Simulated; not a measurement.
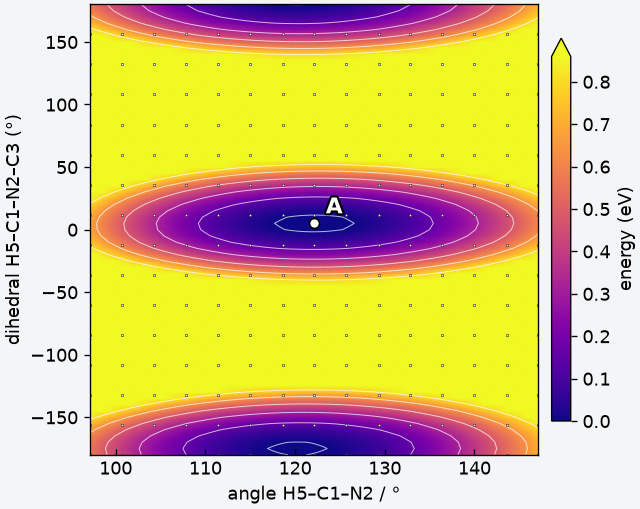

C₂H₃NS, SMILES C=NC=S. The first coordinate is: angle H5–C1–N2; the second: dihedral H5–C1–N2–C3. Nothing is relaxed (all other coordinates rigid). The grid has 15 × 15 points. Energies: eV, counted from the lowest grid point. The dihedral twists a double bond; near 90° a spin-restricted reference is unreliable. Theory: RKS PBE0-D4/def2-TZVP.

Drawn: a smooth colour map with a few white contour lines, dots at the grid points, one colour for all values above the top of the scale, the well A. Between grid points the surface is interpolated.

> Where is the minimum, and how stiff is the well along each coordinate? Take the well at A.

The interpolated minimum is at angle H5–C1–N2 ≈ 122.1°, dihedral H5–C1–N2–C3 ≈ 5°. The curvatures there are about 6.9 eV/rad² and 2.7 eV/rad², with a cross term of about −0.1 eV/rad². Round the minimum the two coordinates are nearly uncoupled.

Cost: the run behind this (7 atoms in its input) needed 34 min of wall time on one thread of Arm Neoverse N1. The host was shared, so the time is rough. The program was a development build.
